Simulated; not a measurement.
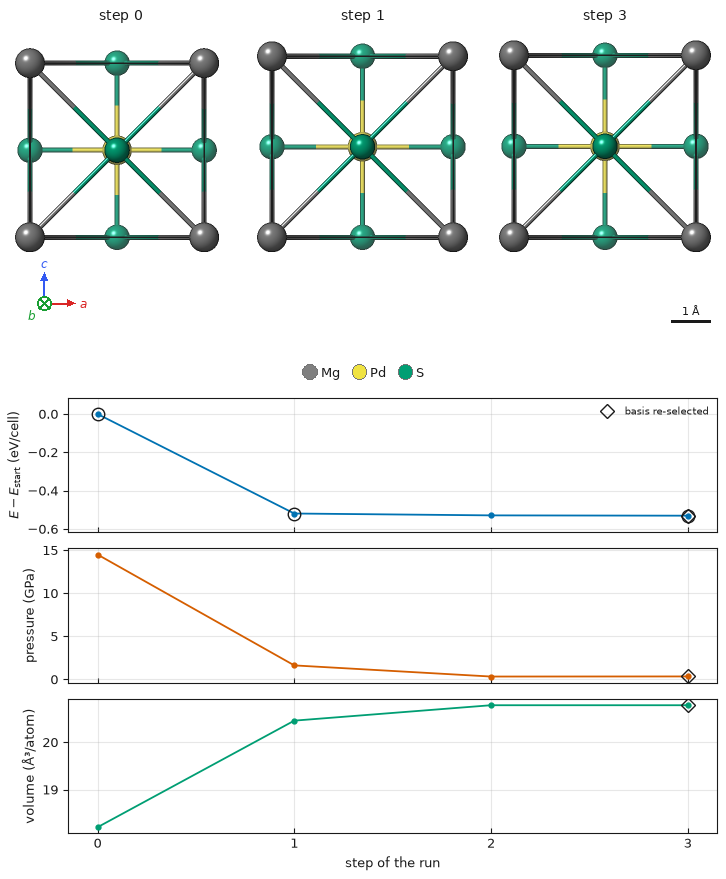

Frames of a relaxation of a crystal of MgPdS3 (built on the cubic perovskite type) (coarse preliminary run), marked on the history of the run. Style: ball-and-stick. Shown: the cell of the calculation, along the b axis.

Case: cubic perovskite type (Pm-3m, No. 221).

Computed with an electronic-structure code, DFT PBE, scalar-relativistic, plane waves, PAW. (plane-wave cutoff 420 eV; k-point mesh 4 × 4 × 4; occupations gaussian; smearing width 0.1 eV; no spin polarisation; cell and atoms relaxed; force threshold 0.04 eV/Å; at most 70 steps)

### What happens along the run?

The atoms keep their places relative to the cell (all moves are under 0.005 Å). The drawn cell changes as follows: a = b = c 4.498 → 4.701 Å (+4.5 %); the volume changes by +14.2 %. Some distances before and after: Mg–S 3.181 → 3.324 Å, Pd–S 2.249 → 2.351 Å. The space group stays Pm-3m (No. 221). After 2 accepted moves (3 points after the start) the energy has fallen by 0.530 eV per cell of the calculation. All forces vanish by symmetry, so only the cell relaxes. The pressure goes from 14.50 to 0.35 GPa. The SCF was repeated once at an unchanged geometry on a basis and grid sized afresh for the cell, which shifted the energy by 1.6 meV per cell of the calculation at most. Cost: 6.5 s on 1 thread of Arm Neoverse V2, on a shared host, peak memory 0.34 GiB. From step 0 to 1: volume +12.4 %, energy −0.519 eV per cell of the calculation. From step 1 to 3: volume +1.6 %, energy −11.3 meV per cell of the calculation.
